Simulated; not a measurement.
# Run report: GdPd, single-point calculation

System: GdPd (Cmcm, 4 atoms in the cell).
Method: DFT, PBEsol, plane waves, PAW, spin-polarised.

The structure was built on a prototype by a generator; it need not be a known phase. Figures and captions count atoms from 1; the log counts them from 0 in places.

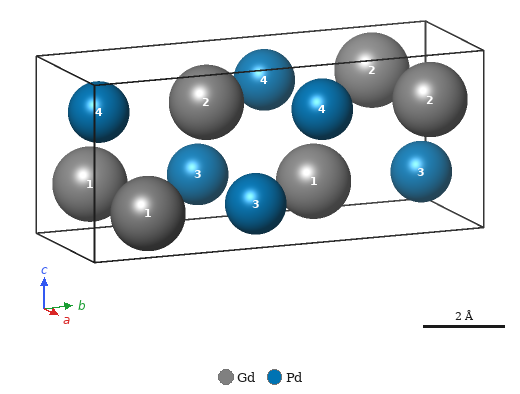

**Figure 1.** The input geometry (spheres-only view of the cell 2 times as large as that of the calculation, set on its symmetry axes, seen slightly off an axis; atoms are numbered from 1 in the order of the input). An atom can appear more than once, as a periodic image.

**Key numbers**

- outcome: converged
- space group (tolerance 0.01 Å): Cmcm (63)
- electrons treated: 72
- free energy: −32272.6388 eV
- Fermi energy: 16.089 eV
- gap on the k-point mesh: none (metallic)
- net moment of the cell: 14.53 μB
- integrated absolute moment: 14.56 μB
- pressure: 0.18 GPa
- largest force (length of the vector): 0.052 eV/Å
- hardware: 8 threads of Arm Neoverse V2, 24 GiB of memory available, shared host
- wall time: 4.2 s (CPU time 29 s)
- peak memory: 0.63 GiB

Settings chosen away from the usual ones: kpoints.mp_grid.grid set to [5, 5, 4] (from [10, 10, 8]); scf.mixing.preconditioner set to local_kerker. These settings are looser than, or depart from, a standard set-up, so the numbers are not reference values for this system.

**Input file**
```yaml
crystal:
  lattice:
    - [1.8589726968, -5.25421495, 0.0]
    - [1.8589726968, 5.25421495, 0.0]
    - [0.0, 0.0, 4.5119901326]
  atoms:
    - { symbol: Gd, position: [0.8623918443, 0.1376081557, 0.25], spin: 7.7 }
    - { symbol: Gd, position: [0.1376081557, 0.8623918443, 0.75], spin: 7.7 }
    - { symbol: Pd, position: [0.5855301634, 0.4144698366, 0.25] }
    - { symbol: Pd, position: [0.4144698366, 0.5855301634, 0.75] }
basis:
  ecutwfc: 420
kpoints:
  mp_grid: { grid: [5, 5, 4] }
hamiltonian:
  xc: pbesol
scf:
  occupations: { method: gaussian, width: 0.05 }
  lower_state_search: "off"
  mixing: { preconditioner: local_kerker }
output:
  forces: true
  eigenvalues: true
  stress: true
magnetization:
  spin_polarized: true
```

Launched with:
```bash
dft run input.yaml --threads 8 --pin off --max-ram 14336MiB --backend cpu --events-out ev --progress --plain --runs-dir out
```

**What the program printed**
```
Engine: dft, aarch64-unknown-linux-gnu
Pseudopotentials: kind: paw
Pseudopotential: Gd, paw, valence charge 18, recommended cutoff 420 eV (normal), Gd.paw
Pseudopotential: Pd, paw, valence charge 18, recommended cutoff 420 eV (normal), Pd.paw
Functional definition: PBEsol
  exchange = pbesol_x
  correlation = pbesol_c
Crystal: 4 atoms, lattice volume = 88.141 Å³
Basis set: ecut = 420 eV, 1709 PW (Γ), exchange–correlation on 80×80×64 points (8 copies of the dense FFT grid, shifted against one another)
Bands: 53, of which v1, the nominal top of the filled ones, is band 36 counted from 1 (35 counted from 0)
Symmetry: 8 space group operations
Space group: Cmcm (ITA 63), of the structure as read, at distance tolerance 4.5e-5 Å
Magnetic group: BNS 63.457 (UNI 555), of the structure as read, at distance tolerance 4.5e-5 Å
k-points: 27 of 100
Non-local potential: Gd, projectors of the file, l = 0: 3, l = 1: 2, l = 2: 2, l = 3: 3
Non-local potential: Pd, projectors of the file, l = 0: 2, l = 1: 2, l = 2: 2, l = 3: 1
PAW form: soft (Blöchl's): semilocal exchange-correlation on the pseudo side does not see the compensation charge
PAW frozen core: Gd, regenerated for the run's functional, and the local potential with it (the file was generated under x = pbe(κ = 0.804, μ = 0.2195149727645171), c = pbe(β = 0.06672455060314922))
PAW frozen core: Pd, regenerated for the run's functional, and the local potential with it (the file was generated under x = pbe(κ = 0.804, μ = 0.2195149727645171), c = pbe(β = 0.06672455060314922))
PAW one-centre angular grid: Gd, 590 points (default); XC on 64 Gauss nodes
PAW one-centre angular grid: Pd, 590 points (default); XC on 64 Gauss nodes
Initial density: superposition of atomic densities (chi_scale 0.1, normalization cell, long waves kept (reshape's long-wave potential 0.00 eV rms))
Starting moments: Σ|m| = 15.4 μB on 2 of 4 sites
Initial wavefunctions: pseudopotential atomic-orbital guess
Functional: x = pbesol(κ = 0.804, μ = 0.12345679012345678), c = pbesol(β = 0.046)
spin=Collinear: local-Kerker preconditioning applied to the charge; magnetization (m = ρ↑ − ρ↓) channel mixes plain (no charge-response kernel on spin).
SCF iter   1: F=—  HF=-32342.674316 eV  |F-HF|=—  |Δ(HF+E_count)|=         —  Δρ=7.87e-1 (↑3.71e-1 ↓7.87e-1)  dr2=1.63e3  dr2_m=5.98e1  M=3.658 μB ∫|m|=3.663 μB  β_m=0.02  ethr=3.10e-3  ⟨swp⟩=6.2  Hψ=9243  notcnv=0  defer=2
Mixer restart at iter 1: flushing history
SCF iter   2: F=—  HF=-32306.245618 eV  |F-HF|=—  |Δ(HF+E_count)|=    3.64e1  Δρ=6.59e-1 (↑3.43e-1 ↓6.59e-1)  dr2=1.26e3  dr2_m=3.86e1  M=4.429 μB ∫|m|=4.482 μB  β_m=0.03  ethr=3.10e-3  ⟨swp⟩=3.0  Hψ=5722  notcnv=0  defer=335
Mixer restart at iter 2: flushing history
SCF iter   3: F=—  HF=-32284.948675 eV  |F-HF|=—  |Δ(HF+E_count)|=    2.13e1  Δρ=2.52e-1 (↑2.52e-1 ↓2.15e-1)  dr2=2.28e2  dr2_m=1.67e1  M=13.111 μB ∫|m|=13.701 μB  β_m=0.28  ethr=3.10e-3  ⟨swp⟩=3.6  Hψ=5851  notcnv=0  defer=333
Mixer restart at iter 3: flushing history
SCF iter   4: F=—  HF=-32272.443710 eV  |F-HF|=—  |Δ(HF+E_count)|=    1.25e1  Δρ=2.29e-1 (↑1.10e-1 ↓2.29e-1)  dr2=1.26e1  dr2_m=2.23e1  M=14.838 μB ∫|m|=15.109 μB  β_m=0.34  ethr=3.10e-3  ⟨swp⟩=4.1  Hψ=8264  notcnv=0  defer=225
Mixer restart at iter 4: flushing history
SCF iter   5: F=—  HF=-32269.826835 eV  |F-HF|=—  |Δ(HF+E_count)|=    2.62e0  Δρ=1.68e-1 (↑8.68e-2 ↓1.68e-1)  dr2=5.63e0  dr2_m=1.26e1  M=14.843 μB ∫|m|=15.123 μB  β_m=0.68  ethr=3.10e-3  ⟨swp⟩=2.7  Hψ=5981  notcnv=0  defer=230
Mixer restart at iter 5: flushing history
SCF iter   6: F=—  HF=-32267.339405 eV  |F-HF|=—  |Δ(HF+E_count)|=    2.49e0  Δρ=7.37e-2 (↑3.27e-2 ↓7.37e-2)  dr2=1.44e0  dr2_m=2.04e0  M=14.709 μB ∫|m|=14.901 μB  β_m=1.00  ethr=3.10e-3  ⟨swp⟩=3.0  Hψ=6015  notcnv=0  defer=230
SCF iter   7: F=—  HF=-32268.413526 eV  |F-HF|=—  |Δ(HF+E_count)|=    1.07e0  Δρ=1.00e-2 (↑1.00e-2 ↓9.19e-3)  dr2=1.01e-1  dr2_m=9.37e-3  M=14.428 μB ∫|m|=14.496 μB  β_m=0.30  ethr=2.00e-3  ⟨swp⟩=2.5  Hψ=5629  notcnv=0  defer=236
Mixer restart at iter 7: flushing history
spin-set hold released at iteration 7 (site moments contracting): the magnetisation degrees of freedom join the quasi-Newton model from the next iteration; the mixer history was flushed
SCF iter   8: F=—  HF=-32270.563937 eV  |F-HF|=—  |Δ(HF+E_count)|=    2.15e0  Δρ=1.34e-2 (↑8.71e-3 ↓1.34e-2)  dr2=2.47e-1  dr2_m=8.85e-3  M=14.561 μB ∫|m|=14.638 μB  β_m=0.65  ethr=1.40e-4  ⟨swp⟩=2.5  Hψ=5342  notcnv=0  defer=242
SCF iter   9: F=—  HF=-32273.867717 eV  |F-HF|=—  |Δ(HF+E_count)|=    3.30e0  Δρ=1.21e-1 (↑2.15e-2 ↓1.21e-1)  dr2=1.57e1  dr2_m=2.57e0  M=12.471 μB ∫|m|=12.544 μB  β_m=0.40  ethr=1.40e-4  ⟨swp⟩=3.8  Hψ=7074  notcnv=0  defer=249  recentre
SCF iter  10: F=—  HF=-32272.676080 eV  |F-HF|=—  |Δ(HF+E_count)|=    1.19e0  Δρ=9.53e-3 (↑3.00e-3 ↓9.53e-3)  dr2=1.39e-1  dr2_m=1.04e-2  M=14.568 μB ∫|m|=14.621 μB  β_m=0.48  ethr=1.40e-4  ⟨swp⟩=4.4  Hψ=7639  notcnv=0  defer=237
SCF iter  11: F=—  HF=-32272.658885 eV  |F-HF|=—  |Δ(HF+E_count)|=   1.72e-2  Δρ=7.32e-3 (↑1.80e-3 ↓7.32e-3)  dr2=7.35e-2  dr2_m=7.30e-3  M=14.562 μB ∫|m|=14.608 μB  β_m=0.55  ethr=1.40e-4  ⟨swp⟩=1.7  Hψ=3644  notcnv=0  defer=221
SCF iter  12: F=—  HF=-32272.641512 eV  |F-HF|=—  |Δ(HF+E_count)|=   1.74e-2  Δρ=3.32e-3 (↑6.20e-4 ↓3.32e-3)  dr2=1.10e-2  dr2_m=2.47e-3  M=14.546 μB ∫|m|=14.580 μB  β_m=0.72  ethr=1.02e-4  ⟨swp⟩=2.3  Hψ=3894  notcnv=0  defer=221
SCF iter  13: F=—  HF=-32272.639030 eV  |F-HF|=—  |Δ(HF+E_count)|=   2.48e-3  Δρ=9.28e-4 (↑1.95e-4 ↓9.28e-4)  dr2=6.34e-4  dr2_m=2.26e-4  M=14.535 μB ∫|m|=14.564 μB  β_m=0.72  ethr=1.53e-5  ⟨swp⟩=2.6  Hψ=4091  notcnv=0  defer=221
SCF iter  14: F=—  HF=-32272.638834 eV  |F-HF|=—  |Δ(HF+E_count)|=   1.96e-4  Δρ=1.42e-4 (↑1.42e-4 ↓1.32e-4)  dr2=6.76e-5  dr2_m=3.57e-6  M=14.530 μB ∫|m|=14.558 μB  β_m=0.63  ethr=8.81e-7  ⟨swp⟩=2.1  Hψ=4633  notcnv=0  defer=219
SCF iter  15: F=—  HF=-32272.638820 eV  |F-HF|=—  |Δ(HF+E_count)|=   1.39e-5  Δρ=8.10e-5 (↑3.15e-5 ↓8.10e-5)  dr2=3.27e-6  dr2_m=2.32e-6  M=14.530 μB ∫|m|=14.558 μB  β_m=0.81  ethr=9.39e-8  ⟨swp⟩=2.4  Hψ=4199  notcnv=0  defer=231
iter 16 met the thresholds in force, and the SCF goes on: an eigenvalue changes by 0.61 meV, over its tolerance of 0.50 meV (output.eigenvalues, Limitations)
SCF iter  16: F=-32272.638822 eV  HF=-32272.638822 eV  |F-HF|=4.79e-9  |Δ(HF+E_count)|=   1.40e-6  Δρ=6.00e-6 (↑4.70e-6 ↓6.00e-6)  dr2=3.26e-8  dr2_m=1.65e-8  M=14.530 μB ∫|m|=14.558 μB  β_m=0.91  ethr=1.39e-10  ⟨swp⟩=12.4  Hψ=17094  notcnv=0
SCF iter  17: F=-32272.638822 eV  HF=-32272.638822 eV  |F-HF|=1.50e-8  |Δ(HF+E_count)|=   2.98e-8  Δρ=2.12e-6 (↑2.12e-6 ↓1.04e-6)  dr2=7.85e-9  dr2_m=9.50e-10  M=14.530 μB ∫|m|=14.558 μB  ethr=4.53e-11  ⟨swp⟩=2.5  Hψ=8770  notcnv=0
SCF 1 converged in 17 iterations: F = -32272.638822 eV  dr2 = 7.85e-9
  greatest PAW one-centre occupation: 0.999 electrons in one spin orbital (limit 2), on the Gd atom at site 1 (counted from 0), in its partial waves of l = 0
```

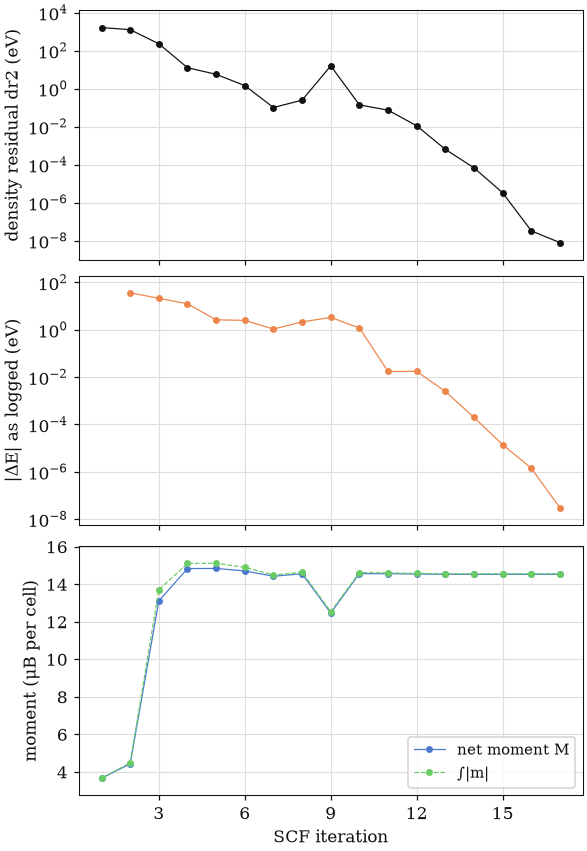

**Figure 2.** Convergence of the self-consistent field: density residual dr2, size of the energy change and magnetic moment against the SCF iteration. The residual falls unevenly and jumps up by a factor of two or more 2 times on the way down. The net moment goes from 3.7 to 14.5 μB per cell.

```
SCF converged after 17 iterations
an eigenvalue changed by more than its tolerance at an iteration that met the thresholds in force, so the SCF went on 1 time: the last check found none over its tolerance
Magnetization: 14.5303 μB (43.2652 up, 28.7348 down)
Absolute magnetization: 14.5617 μB (∫|ρ↑−ρ↓|, with the PAW one-centre terms)
Spin contamination: 0.0272 ħ² per cell (⟨S²⟩ above its minimum at these occupations)
Per-site moments (μB) at R_I (Å): [(6.998103504187858, 1.2001198958652004), (6.998103504187859, 1.2001198958652004), (0.01858368758687286, 1.1898884971995483), (0.0185836875868736, 1.1898884971995483)]
Free energy (F): -32272.638822 eV
Harris-Foulkes:  -32272.638822 eV  (|F-HF|=1.50e-8)
Internal energy: -32272.636399 eV  (E = F + TS)
E sigma→0 (E₀):  -32272.637610 eV
Entropy (-TS):   -0.002422 eV (-0.606 meV/atom)
Fermi energy:    16.089189 eV
--- Per-component energies (eV) ---
  E_band       = -358.012164
  E_kinetic    = 1840.528894
  E_local      = -8202.023915  (includes V_loc(G=0)·N_el)
  E_nonlocal   = 1021.258017
  E_hartree    = 3393.851181
  E_xc         = -801.071715
  E_vxc        = -930.311183  (∫ρ·V_xc dr)
  E_paw        = -20065.245540  (= ΣΔE_a)
  E_vpaw       = -875.168423  (= ΣTr[D̂ρ^β])
  E_aug_tail   = 0.000398  (compensation charges beyond the density's cutoff)
  E_ewald      = -9461.861108
  E_core_change = 1.927390  (= ΣΔE_core)
  E_smearing   = -0.002422  (= −TS)
  E_closure    = -0.000000  (closes the sum)
  Σ components = -32272.638822   (vs F -32272.638822, Δ=0.00e0)
--- Forces (eV/Å), atoms counted from 1 ---
  atom   1  Gd     0.00000000     0.05196971     0.00000000
  atom   2  Gd     0.00000000    -0.05196971     0.00000000
  atom   3  Pd     0.00000000     0.01639067     0.00000000
  atom   4  Pd     0.00000000    -0.01639067     0.00000000
  max |Σ_I F_I| component: 0.00e0 eV/Å
--- Stress (GPa, compression-positive) ---
        0.378923       0.000000       0.000000
        0.000000      -0.110704       0.000000
        0.000000       0.000000       0.266874
  P = ⅓ Tr σ = 0.1784 GPa (1.784 kbar)
--- Band table (eV; the first three rows and the last of 54) ---
  k-point 0 ↑: bands = ["-68.6232", "-68.6135", "-34.4179", "-34.4087", "-34.3737", "-34.3511", "-34.3386", "-34.3322", "-28.9213", "-28.8793", "-6.5693", "-6.4440", "-6.2432", "-6.2012", "-6.1901", "-6.1806", "9.8479", "11.2197", "11.3669", "11.4303", "11.4498", "11.4833", "11.4873", "11.5178", "11.5556", "11.5738", "11.5747", "11.5983", "11.6064", "11.6092", "11.6149", "11.6792", "11.7618", "12.0501", "12.2572", "12.4189", "12.9937", "13.0318", "13.3013", "13.4389", "13.8897", "14.2685", "16.9168", "17.1267", "17.2826", "17.8953", "18.4349", "18.6583", "18.7825", "20.0475", "20.6980", "21.0156", "21.2587"]
  k-point 1 ↑: bands = ["-68.6218", "-68.6149", "-34.4196", "-34.4159", "-34.3624", "-34.3492", "-34.3404", "-34.3359", "-28.9135", "-28.8838", "-6.5150", "-6.4374", "-6.2586", "-6.2537", "-6.2377", "-6.1935", "10.5012", "11.3051", "11.3658", "11.4381", "11.4471", "11.4482", "11.5283", "11.5303", "11.5514", "11.5624", "11.5658", "11.5773", "11.5966", "11.6036", "11.6078", "11.6208", "11.9838", "12.2959", "12.6516", "12.6631", "12.7728", "13.0160", "13.3698", "13.4952", "13.5565", "14.6429", "15.8480", "17.1546", "17.1793", "17.3473", "17.5419", "18.2154", "18.6738", "20.1805", "20.6018", "20.8191", "21.7757"]
  k-point 2 ↑: bands = ["-68.6183", "-68.6183", "-34.4212", "-34.4212", "-34.3464", "-34.3464", "-34.3448", "-34.3448", "-28.8970", "-28.8970", "-6.3932", "-6.3932", "-6.3690", "-6.3690", "-6.2193", "-6.2193", "11.3510", "11.3510", "11.4480", "11.4480", "11.4773", "11.4773", "11.5101", "11.5101", "11.5396", "11.5396", "11.5799", "11.5799", "11.6263", "11.6263", "11.9032", "11.9032", "12.0995", "12.0995", "12.6974", "12.6974", "12.8564", "12.8564", "13.5834", "13.5834", "13.7568", "13.7568", "16.1353", "16.1353", "17.2745", "17.2745", "17.3124", "17.3124", "18.8813", "18.8813", "20.6945", "20.6945", "23.1158"]
  k-point 26 ↓: bands = ["-68.6191", "-68.6191", "-34.4252", "-34.4252", "-34.3484", "-34.3484", "-34.3421", "-34.3421", "-25.8192", "-25.8192", "-4.4020", "-4.4020", "-3.9329", "-3.9329", "-3.9092", "-3.9092", "12.2527", "12.2527", "12.3604", "12.3604", "12.6171", "12.6171", "12.9560", "12.9560", "13.3796", "13.3796", "13.5686", "13.5686", "15.6112", "15.6112", "16.6692", "16.6692", "16.7227", "16.7227", "16.7661", "16.7661", "16.7824", "16.7824", "16.8239", "16.8239", "16.9212", "16.9212", "16.9276", "16.9276", "18.3855", "18.3855", "19.1184", "19.1184", "19.8062", "19.8062", "21.1847", "21.1847", "22.4379"]
```
